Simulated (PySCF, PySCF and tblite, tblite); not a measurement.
# C7H10: telling isomers apart by computed NMR

Can the signals of one isomer of C7H10 be assigned among several candidates?

Computed with tblite 0.8.0 (tight binding) and PySCF 2.14.0 (DFT, with response routines of our own); each step states its level. Atoms count from 0 throughout.

## Step 1: The molecule as given

17 atoms, charge 0, multiplicity 1; geometry from: MMFF94s geometry. This is the first candidate.

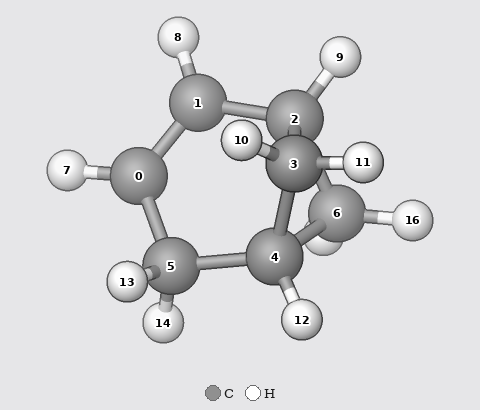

The starting geometry (carbon grey, hydrogen white), atoms numbered.

## Step 2: GFN2-xTB relaxation, isomer A, conformer 1

The job: settings as JSON, then the geometry in Å.

```
{"job": {"xc": "GFN2-xTB", "basis": "xTB", "kind": "relax"}, "charge": 0, "multiplicity": 1}
C      1.402100     0.936700    -0.160400
C      0.355400     1.492000     0.493200
C     -0.855500     0.634400     0.634600
C     -1.269400    -0.023100    -0.736000
C     -0.109000    -1.031100    -0.401600
C      1.281400    -0.458100    -0.730900
C     -0.527800    -0.821400     1.079700
H      2.326400     1.492300    -0.293800
H      0.397000     2.480900     0.928100
H     -1.676300     1.130900     1.182300
H     -1.166000     0.572000    -1.635100
H     -2.272600    -0.484800    -0.727600
H     -0.251900    -2.041800    -0.786700
H      1.445700    -0.426600    -1.814600
H      2.060200    -1.084300    -0.288300
H      0.252700    -0.946400     1.849100
H     -1.399500    -1.409600     1.398100
```

The run is started by

```
$ OMP_NUM_THREADS=1 python ens_run.py task.json out
```

One launch serves the whole session.

The program printed:

```text
step      E/eV     max force
  0    -545.48142    1.902
  1    -545.58017    1.525
  2    -545.62522    0.547
  3    -545.65693    0.525
  4    -545.67661    0.269
  5    -545.68403    0.230
  6    -545.69166    0.177
  7    -545.69623    0.150
  8    -545.70018    0.152
  9    -545.70285    0.157
 10    -545.70556    0.146
 11    -545.70864    0.150
 12    -545.71221    0.131
 13    -545.71501    0.124
 14    -545.71661    0.097
 15    -545.71769    0.082
 16    -545.71862    0.074
 17    -545.71924    0.051
 18    -545.71950    0.036
 19    -545.71950    0.036
 20    -545.71957    0.026
 21    -545.71966    0.024
 22    -545.71967    0.018
 23    -545.71969    0.014
 24    -545.71972    0.009
 25    -545.71973    0.007
 26    -545.71973    0.005
 27    -545.71974    0.004
 28    -545.71974    0.004
```

The energy fell by 0.238 eV, and the atoms moved 0.07 Å (root mean square).

## Step 3: Shieldings, isomer A, conformer 1: PBE0/pcSseg-1 in chloroform

The job: settings as JSON, then the geometry in Å.

```
{"job": {"xc": "PBE0", "basis": "pcSseg-1", "solvent": "chloroform", "kind": "nmr", "pop": true}, "charge": 0, "multiplicity": 1}
C      1.347552     0.917657    -0.150133
C      0.323402     1.448584     0.500279
C     -0.913679     0.615737     0.641336
C     -1.220295     0.001248    -0.738690
C     -0.144595    -1.041677    -0.397393
C      1.235715    -0.470441    -0.711737
C     -0.476257    -0.794967     1.082649
H      2.279044     1.443230    -0.300590
H      0.350541     2.440835     0.923176
H     -1.714642     1.112590     1.185801
H     -1.043762     0.632865    -1.607270
H     -2.216136    -0.433924    -0.789431
H     -0.264260    -2.052439    -0.790306
H      1.399093    -0.444910    -1.793886
H      2.017021    -1.106193    -0.283055
H      0.345574    -0.853875     1.793821
H     -1.311313    -1.402291     1.425519
```

The program printed:

```text
coarse grid: 13808 points
cycle   1  E = -272.2636985701  dE =  1.108e+00  |g| = 3.849e-01  |ddm| = 3.674e+00
cycle   2  E = -272.2517853760  dE =  1.191e-02  |g| = 4.606e-01  |ddm| = 8.228e-01
cycle   3  E = -272.3055435175  dE = -5.376e-02  |g| = 4.550e-02  |ddm| = 4.988e-01
cycle   4  E = -272.3059007088  dE = -3.572e-04  |g| = 1.717e-02  |ddm| = 6.354e-02
cycle   5  E = -272.3059591608  dE = -5.845e-05  |g| = 7.288e-03  |ddm| = 1.883e-02
cycle   6  E = -272.3059713442  dE = -1.218e-05  |g| = 2.017e-03  |ddm| = 6.994e-03
cycle   7  E = -272.3059723389  dE = -9.947e-07  |g| = 1.721e-04  |ddm| = 1.610e-03
final grid: 132176 points
cycle   8  E = -272.3506218123  dE = -4.376e-05  |g| = 8.581e-03  |ddm| = 4.765e-02
cycle   9  E = -272.3506100532  dE =  1.176e-05  |g| = 1.120e-02  |ddm| = 1.966e-02
cycle  10  E = -272.3506411089  dE = -3.106e-05  |g| = 5.566e-04  |ddm| = 1.153e-02
cycle  11  E = -272.3506411698  dE = -6.097e-08  |g| = 2.111e-04  |ddm| = 6.778e-04
cycle  12  E = -272.3506411800  dE = -1.013e-08  |g| = 5.848e-05  |ddm| = 2.024e-04
cycle  13  E = -272.3506411806  dE = -6.369e-10  |g| = 3.013e-05  |ddm| = 7.448e-05
converged SCF energy = -272.3506411806

GIAO shielding tensors (ppm)
atom      isotropic    diamagn.    paramagn.     s11        s22        s33       span
  0 C       55.551     253.701    -198.149    -65.675     71.719    160.610    226.285
  1 C       37.356     251.809    -214.453    -77.150     39.065    150.153    227.303
  2 C      152.612     248.565     -95.952    138.656    156.135    163.045     24.389
  3 C      151.314     247.916     -96.602    128.132    146.684    179.125     50.994
  4 C      151.646     247.020     -95.374    138.040    157.914    158.984     20.944
  5 C      147.497     245.427     -97.930    137.292    151.791    153.407     16.116
  6 C      151.307     247.904     -96.597    128.107    146.679    179.136     51.028
  7 H       25.877      29.783      -3.906     24.383     25.724     27.524      3.141
  8 H       24.765      30.750      -5.984     23.743     24.370     26.184      2.441
  9 H       29.270      31.474      -2.204     24.729     27.241     35.841     11.112
 10 H       30.338      30.336       0.002     26.308     27.995     36.711     10.403
 11 H       29.416      31.021      -1.605     26.545     27.763     33.939      7.394
 12 H       29.098      30.930      -1.832     24.104     27.590     35.598     11.494
 13 H       29.105      28.921       0.185     25.440     26.978     34.899      9.459
 14 H       29.105      28.921       0.185     25.438     26.978     34.900      9.462
 15 H       30.337      30.333       0.004     26.306     27.994     36.711     10.405
 16 H       29.415      31.020      -1.604     26.545     27.763     33.938      7.393
```

Wall time 36 s (1 thread of Arm Neoverse N1, shared host).

This run: HOMO -6.78 eV, LUMO 0.49 eV; dipole 0.42 D.

## Step 4: Boltzmann average, isomer A: properties at PBE0/pcSseg-1 in chloroform

The job: settings as JSON, then the geometry in Å.

```
{"job": {"study": "conf", "smiles": "C1=C[C@H]2C[C@@H](C1)C2", "search": {"seed": 7708, "n_embed": 60, "ff_keep": 14, "window": 2.5, "nmax": 6, "temps": [250, 298.15, 350], "t_ref": 298.15, "order": 0.0005}, "level": {"nmr": {"xc": "PBE0", "basis": "pcSseg-1", "solvent": "chloroform"}}, "kind": "conf"}, "charge": 0, "multiplicity": 1}
C      1.347552     0.917657    -0.150133
C      0.323402     1.448584     0.500279
C     -0.913679     0.615737     0.641336
C     -1.220295     0.001248    -0.738690
C     -0.144595    -1.041677    -0.397393
C      1.235715    -0.470441    -0.711737
C     -0.476257    -0.794967     1.082649
H      2.279044     1.443230    -0.300590
H      0.350541     2.440835     0.923176
H     -1.714642     1.112590     1.185801
H     -1.043762     0.632865    -1.607270
H     -2.216136    -0.433924    -0.789431
H     -0.264260    -2.052439    -0.790306
H      1.399093    -0.444910    -1.793886
H      2.017021    -1.106193    -0.283055
H      0.345574    -0.853875     1.793821
H     -1.311313    -1.402291     1.425519
```

The program printed:

```text
conformer  sym    E(xTB)   E(DFT)   G(298.15 K)  weight  dipole/D
    1     Cs      0.000    0.000    0.000   1.0000    0.416

mean shielding (ppm) by class
class atoms           250 K   298.15 K      350 K
  0 C  0             55.551     55.551     55.551
  1 C  1             37.356     37.356     37.356
  2 C  2            152.612    152.612    152.612
  3 C  3,6           151.31     151.31     151.31
  4 C  4            151.646    151.646    151.646
  5 C  5            147.497    147.497    147.497
  6 H  7             25.877     25.877     25.877
  7 H  8             24.765     24.765     24.765
  8 H  9              29.27      29.27      29.27
  9 H  10,15         30.337     30.337     30.337
 10 H  11,16         29.415     29.415     29.415
 11 H  12            29.098     29.098     29.098
 12 H  13,14         29.105     29.105     29.105
```

The search (ETKDG and KDG, MMFF94s, GFN2-xTB) embedded 60 structures, kept 1 distinct ones after the force field and 1 after xTB; 1 was carried on (window 2.5 kcal/mol at the search's own energies). Energies: PBE0/pcSseg-1 in chloroform with D3(BJ).

Conformer by conformer (298 K):

```
no.  group  mirror pair  ΔE xTB  ΔE DFT    ΔG  weight (%)  μ (D)     A, B, C (GHz)
  1     Cs           no    0.00    0.00  0.00       100.0   0.42  4.15, 3.49, 2.70
```

Energies in kcal/mol. ΔG holds xTB vibrations and rotation, symmetry numbers and mirror pairs.

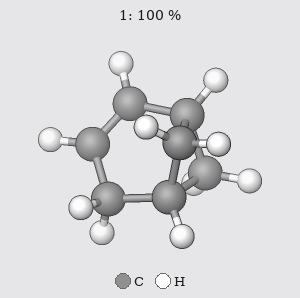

The one conformer.

Shifts against references run at the same level ($^{1}$H TMS 31.70, $^{13}$C TMS 187.6 ppm of shielding), by class of atoms, at 298 K:

```csv
atoms,environment,average
C1,alkene CH,150.2
C0,alkene CH,132.0
C5,allylic sp3 CH2,40.1
"C3, C6",sp3 CH2 in a ring,36.3
C4,sp3 CH in a ring,35.9
C2,allylic sp3 CH,35.0
H8,hydrogen on an alkene CH,6.93
H7,hydrogen on an alkene CH,5.82
H12,hydrogen on an sp3 CH in a ring,2.60
"H13, H14",hydrogen on an allylic sp3 CH2,2.59
H9,hydrogen on an allylic sp3 CH,2.43
"H11, H16",hydrogen on an sp3 CH2 in a ring,2.28
"H10, H15",hydrogen on an sp3 CH2 in a ring,1.36
```

Effective distances for nuclear Overhauser effects, ⟨r⁻⁶⟩^(−1/6) over all pairs of two classes (Å): H10···H11 2.00; H8···H9 2.47; H7···H8 2.49; H12···H13 2.52; H11···H12 2.54; H7···H13 2.56; H9···H11 2.56; H9···H10 2.91.

## Step 5: GFN2-xTB relaxation, isomer B, conformer 1

The job: settings as JSON, then the geometry in Å.

```
{"job": {"xc": "GFN2-xTB", "basis": "xTB", "kind": "relax"}, "charge": 0, "multiplicity": 1}
C     -1.552900     0.647900     0.055000
C     -0.628000     1.349600    -0.617200
C      0.791400     0.931700    -0.700800
C      1.106100    -0.407400    -1.308000
C      1.225600    -0.200300     0.193900
C      0.239700    -0.763000     1.172800
C     -1.230300    -0.627800     0.764700
H     -2.585900     0.996400     0.067900
H     -0.904100     2.256600    -1.120100
H      1.483100     1.741200    -0.869300
H      0.298400    -1.035000    -1.679800
H      2.019600    -0.505700    -1.871200
H      2.222800    -0.153200     0.611100
H      0.483600    -1.816600     1.364000
H      0.387900    -0.224800     2.128200
H     -1.853800    -0.715000     1.680700
H     -1.510100    -1.462700     0.118000
```

The program printed:

```text
step      E/eV     max force
  0    -545.51503    0.954
  1    -545.54243    0.820
  2    -545.55141    0.226
  3    -545.55529    0.165
  4    -545.55958    0.121
  5    -545.56140    0.115
  6    -545.56340    0.091
  7    -545.56471    0.077
  8    -545.56583    0.066
  9    -545.56664    0.066
 10    -545.56738    0.075
 11    -545.56827    0.076
 12    -545.56961    0.112
 13    -545.57155    0.147
 14    -545.57394    0.139
 15    -545.57611    0.157
 16    -545.57763    0.137
 17    -545.57871    0.095
 18    -545.57962    0.071
 19    -545.58040    0.078
 20    -545.58109    0.086
 21    -545.58179    0.084
 22    -545.58251    0.074
 23    -545.58319    0.059
 24    -545.58375    0.056
 25    -545.58423    0.060
 26    -545.58471    0.053
 27    -545.58518    0.059
 28    -545.58557    0.049
 29    -545.58587    0.046
 30    -545.58614    0.040
 31    -545.58614    0.040
 32    -545.58628    0.037
 33    -545.58654    0.045
 34    -545.58661    0.040
 35    -545.58673    0.042
 36    -545.58686    0.022
 37    -545.58692    0.019
 38    -545.58701    0.020
 39    -545.58706    0.021
 40    -545.58710    0.017
 41    -545.58713    0.014
 42    -545.58715    0.014
 43    -545.58717    0.012
 44    -545.58719    0.014
 45    -545.58721    0.015
 46    -545.58723    0.014
 47    -545.58726    0.016
 48    -545.58728    0.011
 49    -545.58729    0.008
 50    -545.58730    0.007
 51    -545.58730    0.006
 52    -545.58731    0.005
 53    -545.58732    0.005
 54    -545.58732    0.007
 55    -545.58733    0.007
 56    -545.58733    0.006
 57    -545.58734    0.006
 58    -545.58734    0.006
 59    -545.58735    0.007
 60    -545.58735    0.007
 61    -545.58736    0.008
 62    -545.58736    0.006
 63    -545.58737    0.005
 64    -545.58737    0.005
 65    -545.58737    0.005
 66    -545.58737    0.004
```

The energy fell by 0.072 eV, and the atoms moved 0.11 Å (root mean square).

**GFN2-xTB relaxation, isomer B, conformer 2**

The job: settings as JSON, then the geometry in Å.

```
{"job": {"xc": "GFN2-xTB", "basis": "xTB", "kind": "relax"}, "charge": 0, "multiplicity": 1}
C      1.410600     0.618700    -0.787100
C      0.200700     0.700200    -1.400800
C     -0.948100    -0.096100    -0.970000
C     -1.851300     0.411900     0.116400
C     -0.879100    -0.717800     0.411800
C      0.332200    -0.451900     1.251000
C      1.612000    -0.251200     0.414900
H      2.251300     1.197100    -1.158300
H      0.090500     1.339300    -2.255500
H     -1.417600    -0.684700    -1.756700
H     -1.660300     1.382700     0.545300
H     -2.908100     0.152000     0.072400
H     -1.269600    -1.719200     0.534200
H      0.171300     0.440100     1.867300
H      0.483800    -1.274000     1.954200
H      1.988400    -1.223900     0.089900
H      2.386400     0.188900     1.061200
```

The program printed:

```text
step      E/eV     max force
  0    -545.41581    2.195
  1    -545.44943    1.809
  2    -545.47609    0.221
  3    -545.48025    0.191
  4    -545.48732    0.096
  5    -545.48850    0.083
  6    -545.49008    0.087
  7    -545.49086    0.083
  8    -545.49182    0.065
  9    -545.49237    0.059
 10    -545.49288    0.056
 11    -545.49345    0.058
 12    -545.49422    0.065
 13    -545.49500    0.065
 14    -545.49559    0.068
 15    -545.49601    0.053
 16    -545.49637    0.053
 17    -545.49671    0.049
 18    -545.49703    0.036
 19    -545.49703    0.036
 20    -545.49717    0.028
 21    -545.49745    0.039
 22    -545.49752    0.039
 23    -545.49769    0.047
 24    -545.49795    0.052
 25    -545.49812    0.042
 26    -545.49841    0.043
 27    -545.49868    0.056
 28    -545.49893    0.040
 29    -545.49914    0.035
 30    -545.49941    0.036
 31    -545.49974    0.052
 32    -545.50010    0.053
 33    -545.50041    0.043
 34    -545.50068    0.048
 35    -545.50099    0.057
 36    -545.50133    0.054
 37    -545.50163    0.053
 38    -545.50185    0.040
 39    -545.50202    0.046
 40    -545.50216    0.037
 41    -545.50225    0.032
 42    -545.50231    0.030
 43    -545.50239    0.030
 44    -545.50251    0.044
 45    -545.50265    0.041
 46    -545.50275    0.022
 47    -545.50280    0.015
 48    -545.50283    0.015
 49    -545.50286    0.015
 50    -545.50289    0.012
 51    -545.50290    0.010
 52    -545.50292    0.008
 53    -545.50293    0.011
 54    -545.50295    0.010
 55    -545.50296    0.008
 56    -545.50297    0.008
 57    -545.50297    0.008
 58    -545.50299    0.012
 59    -545.50300    0.011
 60    -545.50301    0.008
 61    -545.50302    0.007
 62    -545.50303    0.007
 63    -545.50304    0.009
 64    -545.50305    0.006
 65    -545.50305    0.006
 66    -545.50306    0.004
 67    -545.50306    0.004
 68    -545.50306    0.003
```

Relaxing gained 0.087 eV and moved the atoms by 0.09 Å on average (rms).

## Step 6: Shieldings, isomer B, conformer 1: PBE0/pcSseg-1 in chloroform

The job: settings as JSON, then the geometry in Å.

```
{"job": {"xc": "PBE0", "basis": "pcSseg-1", "solvent": "chloroform", "kind": "nmr", "pop": false}, "charge": 0, "multiplicity": 1}
C     -1.527284     0.649444     0.064840
C     -0.614671     1.371234    -0.571887
C      0.782659     0.927245    -0.706352
C      1.061649    -0.448681    -1.268568
C      1.229402    -0.195493     0.193354
C      0.237137    -0.719633     1.205234
C     -1.209015    -0.669282     0.701303
H     -2.548172     0.994793     0.141889
H     -0.868720     2.324965    -1.012348
H      1.493223     1.707090    -0.950244
H      0.219323    -1.030610    -1.605426
H      1.947570    -0.575531    -1.872895
H      2.245435    -0.149069     0.568303
H      0.491771    -1.746279     1.480850
H      0.318742    -0.104358     2.106437
H     -1.888535    -0.850434     1.537312
H     -1.377511    -1.473371    -0.021714
```

The program printed:

```text
coarse grid: 13808 points
cycle   1  E = -272.2719011659  dE =  1.102e+00  |g| = 3.781e-01  |ddm| = 3.709e+00
cycle   2  E = -272.2676599865  dE =  4.241e-03  |g| = 4.192e-01  |ddm| = 7.860e-01
cycle   3  E = -272.3131748520  dE = -4.551e-02  |g| = 3.908e-02  |ddm| = 4.571e-01
cycle   4  E = -272.3134502431  dE = -2.754e-04  |g| = 1.419e-02  |ddm| = 5.711e-02
cycle   5  E = -272.3134905984  dE = -4.036e-05  |g| = 5.823e-03  |ddm| = 1.702e-02
cycle   6  E = -272.3134987042  dE = -8.106e-06  |g| = 9.261e-04  |ddm| = 5.493e-03
final grid: 132176 points
cycle   7  E = -272.3576908825  dE = -5.462e-05  |g| = 8.742e-03  |ddm| = 4.563e-02
cycle   8  E = -272.3576833420  dE =  7.540e-06  |g| = 1.047e-02  |ddm| = 1.878e-02
cycle   9  E = -272.3577110623  dE = -2.772e-05  |g| = 6.650e-04  |ddm| = 1.037e-02
cycle  10  E = -272.3577111433  dE = -8.099e-08  |g| = 2.994e-04  |ddm| = 8.320e-04
cycle  11  E = -272.3577111642  dE = -2.087e-08  |g| = 8.167e-05  |ddm| = 2.955e-04
cycle  12  E = -272.3577111656  dE = -1.402e-09  |g| = 2.961e-05  |ddm| = 9.225e-05
cycle  13  E = -272.3577111658  dE = -2.200e-10  |g| = 2.644e-06  |ddm| = 2.691e-05
converged SCF energy = -272.3577111658

GIAO shielding tensors (ppm)
atom      isotropic    diamagn.    paramagn.     s11        s22        s33       span
  0 C       56.252     254.426    -198.174    -56.355     59.887    165.226    221.580
  1 C       49.275     250.587    -201.312    -66.381     51.983    162.223    228.604
  2 C      173.708     251.504     -77.796    139.020    166.626    215.477     76.456
  3 C      176.080     252.046     -75.966    155.922    173.161    199.158     43.236
  4 C      169.017     250.353     -81.336    142.172    157.824    207.053     64.881
  5 C      165.547     243.315     -77.768    159.462    165.563    171.617     12.156
  6 C      162.656     247.744     -85.088    152.359    160.201    175.409     23.049
  7 H       25.874      30.219      -4.346     23.168     26.700     27.753      4.585
  8 H       25.159      30.262      -5.102     23.131     25.892     26.456      3.325
  9 H       30.416      31.453      -1.036     23.342     27.289     40.618     17.276
 10 H       31.055      31.215      -0.160     24.416     31.190     37.559     13.142
 11 H       30.918      30.662       0.255     25.380     25.989     41.383     16.003
 12 H       30.274      31.099      -0.825     22.955     27.510     40.356     17.402
 13 H       29.689      28.993       0.697     25.018     27.548     36.501     11.483
 14 H       30.162      29.680       0.482     24.681     27.783     38.022     13.342
 15 H       29.636      29.132       0.504     24.323     27.747     36.837     12.514
 16 H       29.756      29.925      -0.169     25.732     27.332     36.204     10.472
```

Run time: 35 s. Hardware: 1 thread of Arm Neoverse N1, shared host.

In short: HOMO -6.56 eV, LUMO 0.50 eV; dipole 0.57 D.

(Part 1 of 4 ends here.)
